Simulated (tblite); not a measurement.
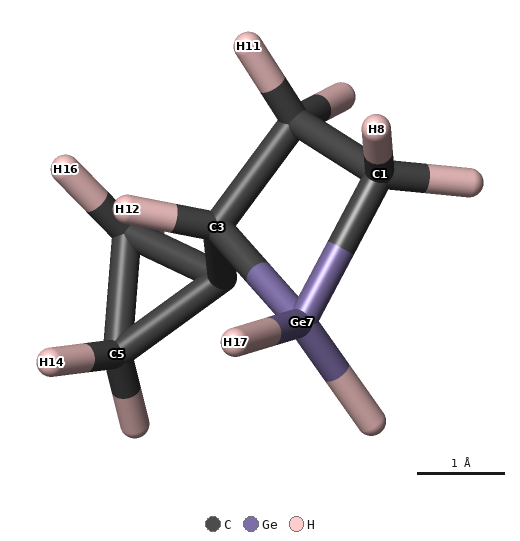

The structure as given in the input (stick view, seen at a tilt; atoms are numbered from 1 in the order of the input). Sticks mark near contacts.

**Geometry relaxation, with input and output: C$_{6}$H$_{11}$Ge (part 1 of 3)**

System: C$_{6}$H$_{11}$Ge, multiplicity 2.
Method: GFN2-xTB geometry optimisation, gas phase (tblite 0.8.0).

It belongs to a series of runs on one base structure; here: H removed from sp3 C.

The input:
```
{"job": {"kind": "relax", "xc": "GFN2-xTB", "basis": "xTB"}, "charge": 0, "multiplicity": 2}
C      2.293300    -0.503300    -0.214300
C      1.289800     0.501500    -0.823200
C      0.176600     0.290100     0.209700
C     -1.085500    -0.321200    -0.437000
C     -2.339700    -0.097200     0.413000
C     -2.108700     0.722600    -0.851300
Ge     1.127400    -1.028700     1.241000
H      3.213800    -0.001800     0.162000
H      2.497000    -1.353500    -0.896700
H      1.003600     0.211100    -1.845500
H      1.689300     1.532600    -0.777300
H     -0.017200     1.209500     0.810200
H     -3.118200    -0.880200     0.296300
H     -2.208500     0.472500     1.349500
H     -2.743700     0.427500    -1.703300
H     -1.838500     1.786000    -0.644300
H      1.599600    -0.490300     2.622400
H      0.560700    -2.471000     1.077100
```

The first line tells a small driver script what to run in tblite; the rest is the geometry in Å.

Hardware: 1 CPU thread, shared host.

Command:
```bash
OMP_NUM_THREADS=1 python <driver script> task.json out
```

Output:
```
step      E/eV     max force
  0    -549.32747    4.282
  1    -549.75939    1.991
  2    -549.93084    1.065
  3    -549.98809    0.683
  4    -550.08990    0.730
  5    -550.14089    0.636
  6    -550.18892    0.591
  7    -550.21715    0.360
  8    -550.23697    0.361
  9    -550.25069    0.309
 10    -550.26416    0.357
 11    -550.27579    0.274
 12    -550.28576    0.208
 13    -550.29481    0.229
 14    -550.30352    0.233
 15    -550.31018    0.191
 16    -550.31453    0.117
 17    -550.31802    0.119
 18    -550.32180    0.170
 19    -550.32645    0.193
 20    -550.33197    0.179
 21    -550.33760    0.176
 22    -550.34225    0.136
 23    -550.34552    0.118
 24    -550.34763    0.102
 25    -550.34917    0.090
 26    -550.35069    0.091
 27    -550.35217    0.109
 28    -550.35339    0.096
 29    -550.35434    0.066
 30    -550.35530    0.089
 31    -550.35655    0.107
 32    -550.35803    0.105
 33    -550.35948    0.084
 34    -550.36084    0.083
 35    -550.36226    0.082
 36    -550.36394    0.131
 37    -550.36600    0.149
 38    -550.36832    0.119
 39    -550.37061    0.102
 40    -550.37257    0.103
 41    -550.37409    0.080
 42    -550.37527    0.077
 43    -550.37633    0.073
 44    -550.37752    0.093
 45    -550.37895    0.115
 46    -550.38055    0.116
 47    -550.38207    0.128
 48    -550.38399    0.120
 49    -550.38638    0.122
 50    -550.38883    0.131
 51    -550.39125    0.126
 52    -550.39366    0.119
 53    -550.39633    0.118
 54    -550.39972    0.191
 55    -550.40337    0.226
 56    -550.40912    0.191
 57    -550.41641    0.160
 58    -550.42201    0.179
 59    -550.42813    0.264
 60    -550.43428    0.264
 61    -550.42078    0.810
 62    -550.44483    0.239
 63    -550.45047    0.224
 64    -550.46233    0.515
 65    -550.47262    0.242
 66    -550.48371    0.279
 67    -550.50920    0.650
 68    -550.54564    0.658
 69    -550.61279    0.760
 70    -550.47114    1.471
 71    -550.67875    0.798
 72    -550.71803    0.734
 73    -550.80682    0.600
 74    -550.88453    0.797
 75    -550.91499    1.222
 76    -550.96987    0.704
 77    -551.03305    0.410
 78    -551.08961    0.613
 79    -551.12817    0.421
 80    -551.16202    0.411
 81    -551.18506    0.333
 82    -551.20857    0.258
 83    -551.22514    0.281
 84    -551.23699    0.254
 85    -551.24598    0.177
 86    -551.25314    0.151
 87    -551.25788    0.163
 88    -551.26183    0.164
 89    -551.26660    0.155
 90    -551.27038    0.127
 91    -551.27312    0.141
 92    -551.27488    0.125
 93    -551.27605    0.085
 94    -551.27702    0.061
 95    -551.27792    0.066
 96    -551.27884    0.076
 97    -551.27994    0.086
 98    -551.28147    0.105
 99    -551.28343    0.113
100    -551.28558    0.090
101    -551.28765    0.093
102    -551.28987    0.103
103    -551.29303    0.128
104    -551.29805    0.160
105    -551.30413    0.144
106    -551.30887    0.157
107    -551.31215    0.149
108    -551.31417    0.144
109    -551.31657    0.112
110    -551.31987    0.118
111    -551.32284    0.169
112    -551.32673    0.184
113    -551.33028    0.161
114    -551.33366    0.107
115    -551.33619    0.117
116    -551.33826    0.132
117    -551.34023    0.105
118    -551.34202    0.085
119    -551.34348    0.085
120    -551.34441    0.078
121    -551.34567    0.072
122    -551.34643    0.063
123    -551.34695    0.058
124    -551.34749    0.057
125    -551.34813    0.056
126    -551.34873    0.064
127    -551.34918    0.048
128    -551.34956    0.051
129    -551.35001    0.044
130    -551.35054    0.047
131    -551.35114    0.054
132    -551.35176    0.060
133    -551.35239    0.063
134    -551.35310    0.064
135    -551.35393    0.063
136    -551.35501    0.086
137    -551.35658    0.122
138    -551.35885    0.137
139    -551.36165    0.125
140    -551.36426    0.110
141    -551.36616    0.079
142    -551.36765    0.086
143    -551.36749    0.155
144    -551.37020    0.092
145    -551.37128    0.079
146    -551.37360    0.084
147    -551.37441    0.101
148    -551.37614    0.082
149    -551.37704    0.071
150    -551.37742    0.051
151    -551.37781    0.050
152    -551.37828    0.045
153    -551.37864    0.047
154    -551.37900    0.047
155    -551.37940    0.038
156    -551.37981    0.043
157    -551.38021    0.042
158    -551.38067    0.055
159    -551.38112    0.060
160    -551.38161    0.039
161    -551.38194    0.035
162    -551.38211    0.041
163    -551.38246    0.047
164    -551.38294    0.050
165    -551.38351    0.055
166    -551.38398    0.040
167    -551.38430    0.036
168    -551.38453    0.031
169    -551.38474    0.028
170    -551.38496    0.030
171    -551.38516    0.031
172    -551.38532    0.028
173    -551.38544    0.022
174    -551.38553    0.022
175    -551.38562    0.023
176    -551.38570    0.021
177    -551.38578    0.020
178    -551.38587    0.021
179    -551.38596    0.023
180    -551.38607    0.023
181    -551.38620    0.024
182    -551.38638    0.040
183    -551.38663    0.061
184    -551.38699    0.070
185    -551.38749    0.057
186    -551.38809    0.062
187    -551.38881    0.073
188    -551.38978    0.084
189    -551.39111    0.127
190    -551.39248    0.116
191    -551.39326    0.065
192    -551.39202    0.253
193    -551.39428    0.064
194    -551.39453    0.041
195    -551.39505    0.047
196    -551.39550    0.047
197    -551.39606    0.051
198    -551.39696    0.048
199    -551.39768    0.055
200    -551.39878    0.069
201    -551.39995    0.080
202    -551.40102    0.096
203    -551.40207    0.085
204    -551.40315    0.074
205    -551.40411    0.065
206    -551.40432    0.114
207    -551.40524    0.047
208    -551.40560    0.036
209    -551.40593    0.035
210    -551.40610    0.028
211    -551.40630    0.032
212    -551.40639    0.028
213    -551.40647    0.018
214    -551.40652    0.012
215    -551.40655    0.010
```

Trajectory as extended XYZ (Å, eV, eV/Å), 27 of the 216 frames kept, from step=0 to step=215:
```
18
Properties=species:S:1:pos:R:3:forces:R:3 step=0 energy=-549.32747
C     2.2933   -0.5033   -0.2143    1.5400  -0.2350  -0.6240
C     1.2898    0.5015   -0.8232    0.5920  -0.0960   0.5750
C     0.1766    0.2901    0.2097   -2.2480   0.0640  -1.1460
C    -1.0855   -0.3212   -0.4370   -0.5040   3.4960   2.4200
C    -2.3397   -0.0972    0.4130    0.5290  -0.7690  -1.0320
C    -2.1087    0.7226   -0.8513    0.2710  -0.8440  -0.2110
Ge    1.1274   -1.0287    1.2410    0.1330  -1.0030   1.0140
H     3.2138   -0.0018    0.1620   -0.2960  -0.5290  -0.7420
H     2.4970   -1.3535   -0.8967    0.4200   0.7250   0.2460
H     1.0036    0.2111   -1.8455    0.0400   0.3870   0.4380
H     1.6893    1.5326   -0.7773   -0.2650  -0.5140  -0.3500
H    -0.0172    1.2095    0.8102   -0.3250  -0.4670  -0.6170
H    -3.1182   -0.8802    0.2963    0.5070   0.8250   0.6240
H    -2.2085    0.4725    1.3495   -0.3830  -0.9010  -0.3740
H    -2.7437    0.4275   -1.7033    0.3080   0.8030   0.4890
H    -1.8385    1.7860   -0.6443   -0.3520  -0.9520  -0.8890
H     1.5996   -0.4903    2.6224   -0.2310  -0.5730  -0.2970
H     0.5607   -2.4710    1.0771    0.2640   0.5840   0.4750
18
Properties=species:S:1:pos:R:3:forces:R:3 step=8 energy=-550.23697
C     2.3812   -0.5276   -0.2330   -0.0850   0.1310  -0.1180
C     1.3271    0.4692   -0.7764   -0.0810   0.0610  -0.0840
C     0.1503    0.3028    0.2216    0.1310   0.0710  -0.1350
C    -1.1162   -0.1647   -0.3529   -0.1230   0.3030   0.1530
C    -2.3736   -0.0822    0.4031   -0.0900   0.0580  -0.0030
C    -2.1585    0.7382   -0.8741   -0.0410   0.0130   0.0410
Ge    1.1728   -1.0546    1.2491    0.0250  -0.0230  -0.0190
H     3.3109   -0.0435    0.0491    0.0570   0.0720   0.0580
H     2.6312   -1.3074   -0.9464   -0.0430  -0.0510  -0.0540
H     1.0092    0.2320   -1.7919    0.0230  -0.1070   0.0190
H     1.6871    1.4976   -0.7983    0.0960  -0.0250   0.0830
H    -0.0470    1.2400    0.7706    0.1230  -0.1440  -0.0350
H    -3.0997   -0.8851    0.3692    0.0490   0.0490  -0.1940
H    -2.3444    0.3791    1.3929   -0.0610   0.1000  -0.2520
H    -2.7544    0.4982   -1.7475    0.0490  -0.1690   0.1600
H    -1.9486    1.8075   -0.8164   -0.1420  -0.1350   0.0970
H     1.5636   -0.6513    2.6418    0.0790  -0.1230   0.1710
H     0.6003   -2.4418    1.2279    0.0350  -0.0820   0.1120
18
Properties=species:S:1:pos:R:3:forces:R:3 step=17 energy=-550.31802
C     2.3959   -0.5244   -0.2470   -0.0290   0.0590  -0.0740
C     1.3390    0.4640   -0.7868   -0.0470   0.0400  -0.0050
C     0.1725    0.3143    0.2234    0.0690   0.0680   0.0330
C    -1.1229   -0.0869   -0.3191   -0.0010   0.0580   0.0710
C    -2.4049   -0.0545    0.3942   -0.0910   0.0660  -0.0390
C    -2.1936    0.7537   -0.8793   -0.0250  -0.0150   0.0330
Ge    1.2032   -1.0698    1.2588   -0.0480   0.0240  -0.0620
H     3.3231   -0.0259    0.0271    0.0180  -0.0320   0.0570
H     2.6379   -1.2965   -0.9729    0.0140  -0.0770   0.0440
H     1.0229    0.2153   -1.7999   -0.0270  -0.0530   0.0460
H     1.7156    1.4868   -0.8084   -0.0010  -0.0070   0.0100
H     0.0445    1.2436    0.7985    0.0370  -0.0250   0.0490
H    -3.0867   -0.8882    0.3036    0.0200  -0.0450   0.0750
H    -2.4639    0.4513    1.3545   -0.0310  -0.0290  -0.0420
H    -2.7542    0.4229   -1.7432    0.0830   0.0530  -0.0420
H    -2.0867    1.8339   -0.8119   -0.0380  -0.0660  -0.0700
H     1.6023   -0.7652    2.6863    0.0850   0.0610   0.0050
H     0.6473   -2.4682    1.3105    0.0110  -0.0790  -0.0870
18
Properties=species:S:1:pos:R:3:forces:R:3 step=25 energy=-550.34917
C     2.3895   -0.5309   -0.2447   -0.0030   0.0370  -0.0450
C     1.3357    0.4642   -0.7839   -0.0680  -0.0100   0.0580
C     0.1873    0.3463    0.2574   -0.0120   0.0080   0.0170
C    -1.1284   -0.0032   -0.2614    0.0110  -0.0420   0.0030
C    -2.4442   -0.0312    0.3879   -0.0030   0.0570  -0.0100
C    -2.2181    0.7556   -0.8940    0.0540   0.0080   0.0050
Ge    1.2093   -1.0887    1.2552   -0.0390   0.0320  -0.0430
H     3.3163   -0.0404    0.0436    0.0240   0.0100   0.0110
H     2.6386   -1.3140   -0.9567    0.0040   0.0220  -0.0570
H     0.9919    0.1866   -1.7815   -0.0170   0.0000   0.0870
H     1.7203    1.4847   -0.8363   -0.0110  -0.0800  -0.0160
H     0.1354    1.2556    0.8767   -0.0180  -0.0240  -0.0170
H    -3.0592   -0.9207    0.3194    0.0570   0.0230  -0.0110
H    -2.5836    0.5030    1.3237   -0.0310   0.0120  -0.0140
H    -2.6888    0.3928   -1.7999    0.0470  -0.0440   0.0480
H    -2.1927    1.8411   -0.8468    0.0110  -0.0120  -0.0110
H     1.6854   -0.7850    2.6608    0.0020  -0.0110   0.0160
H     0.6965   -2.5094    1.2690   -0.0070   0.0140  -0.0190
18
Properties=species:S:1:pos:R:3:forces:R:3 step=33 energy=-550.35948
C     2.3860   -0.5321   -0.2530   -0.0200   0.0400  -0.0230
C     1.3205    0.4604   -0.7689   -0.0630   0.0220   0.0290
C     0.1972    0.3587    0.2988   -0.0320   0.0390  -0.0340
C    -1.1199    0.0212   -0.2150   -0.0090   0.0200  -0.0190
C    -2.4547   -0.0040    0.3892    0.0270  -0.0420   0.0370
C    -2.1946    0.7495   -0.9028   -0.0240  -0.0160  -0.0120
Ge    1.2169   -1.0998    1.2522    0.0320  -0.0280  -0.0300
H     3.3080   -0.0370    0.0454    0.0070   0.0160  -0.0060
H     2.6412   -1.2889   -0.9916    0.0110  -0.0120   0.0210
H     0.9381    0.1560   -1.7437    0.0150   0.0480   0.0350
H     1.7096    1.4751   -0.8562   -0.0310  -0.0210  -0.0310
H     0.1491    1.2659    0.9198    0.0600  -0.0170   0.0140
H    -3.0277   -0.9185    0.3172   -0.0730  -0.0100   0.0150
H    -2.6542    0.5463    1.3031    0.0120   0.0290   0.0120
H    -2.6302    0.3478   -1.8073    0.0190  -0.0430  -0.0500
H    -2.2084    1.8356   -0.8855    0.0840   0.0040  -0.0050
H     1.7143   -0.8116    2.6522    0.0140  -0.0440   0.0330
H     0.7001   -2.5184    1.2343   -0.0280   0.0160   0.0150
18
Properties=species:S:1:pos:R:3:forces:R:3 step=41 energy=-550.37409
C     2.3728   -0.5068   -0.2754   -0.0210   0.0090   0.0300
C     1.2807    0.4737   -0.7521   -0.0420   0.0030  -0.0110
C     0.2064    0.3778    0.3635   -0.0190   0.0180  -0.0710
C    -1.1088    0.0238   -0.1397   -0.0060   0.0050   0.0240
C    -2.4718    0.0280    0.3957    0.0400  -0.0230   0.0520
C    -2.1456    0.7062   -0.9234    0.0660  -0.0030  -0.0180
Ge    1.2367   -1.1198    1.2458    0.0300  -0.0380  -0.0020
H     3.2835    0.0034    0.0324    0.0070   0.0240   0.0090
H     2.6444   -1.2397   -1.0323   -0.0060  -0.0070   0.0290
H     0.8436    0.1446   -1.6940    0.0280  -0.0200  -0.0230
H     1.6549    1.4861   -0.9043   -0.0070   0.0060   0.0790
H     0.1997    1.2723    1.0046   -0.0450  -0.0440  -0.0420
H    -3.0461   -0.8881    0.3409   -0.0290   0.0000   0.0270
H    -2.7157    0.6241    1.2684   -0.0160   0.0590   0.0070
H    -2.5275    0.2555   -1.8302   -0.0080  -0.0030   0.0010
H    -2.1282    1.7909   -0.9627   -0.0240   0.0240  -0.0460
H     1.7564   -0.9115    2.6570    0.0370  -0.0330  -0.0270
H     0.6557   -2.5143    1.1940    0.0160   0.0230  -0.0170
18
Properties=species:S:1:pos:R:3:forces:R:3 step=50 energy=-550.38883
C     2.3642   -0.4760   -0.2804   -0.0140  -0.0010   0.0310
C     1.2424    0.4792   -0.7333   -0.0180   0.0250   0.0250
C     0.2026    0.3684    0.4104   -0.0200   0.0850  -0.0770
C    -1.1164    0.0187   -0.0691    0.0040   0.0390   0.0560
C    -2.4965    0.0919    0.4099   -0.0030  -0.0270   0.0040
C    -2.1051    0.6552   -0.9452    0.0810  -0.0330  -0.0690
Ge    1.2655   -1.1453    1.2406   -0.0190  -0.0420  -0.0050
H     3.2539    0.0694    0.0276    0.0460  -0.0480   0.0140
H     2.6503   -1.1965   -1.0427    0.0440   0.0330  -0.0220
H     0.7993    0.1405   -1.6699   -0.0140   0.0170   0.0340
H     1.5856    1.5031   -0.8805    0.0350  -0.0100   0.0050
H     0.2062    1.2572    1.0572   -0.0130  -0.0430   0.0060
H    -3.0760   -0.8215    0.4088   -0.0820  -0.0270   0.0120
H    -2.7802    0.7617    1.2141    0.0390   0.0730   0.0170
H    -2.4355    0.1401   -1.8359   -0.1160  -0.0540  -0.0260
H    -2.0679    1.7321   -1.0797   -0.0010   0.0170   0.0120
H     1.8610   -1.0581    2.6341   -0.0010   0.0140   0.0060
H     0.6379   -2.5137    1.1222    0.0520  -0.0180  -0.0270
```

The GFN2-xTB geometry optimisation behind this (18 atoms in its input) took 1.5 s on one thread of Arm Neoverse V1, with a peak memory of 0.18 GiB. The machine was shared with other jobs.
